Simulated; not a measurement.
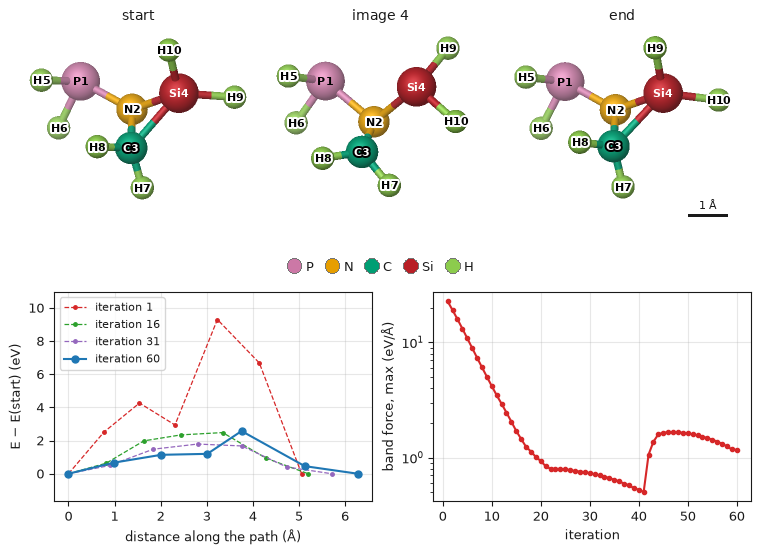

A nudged-elastic-band calculation for CH6NPSi. Images are numbered from 0 (start) to 6 (end). The plot follows the band through its iterations. Style: ball-and-stick. Shown at a tilt.

All numbers below come from RKS PBE-D4/6-31G*. Set-up: 5 movable images; climbing image; force threshold 0.03 eV/Å; iteration limit 60; optimiser FIRE; largest step 0.02 Å; starting path through a guess of the saddle point.

Q: Judge this run.

A: The result isn't final. The band hadn't converged when the run stopped after 60 iterations. The largest component of the band force went from 23 to 1.2 eV/Å. The barrier read from it is provisional: over the last two iterations the highest image moved from 2.49 eV to 2.57 eV. The step length is far from the usual. The first iteration put the highest image at 9.30 eV. The two ends have the same energy, and the highest point, image 4, lies 2.57 eV above the start.

The run took 16 min on 1 thread of Arm Neoverse V1 (shared host), peak memory 0.16 GiB.
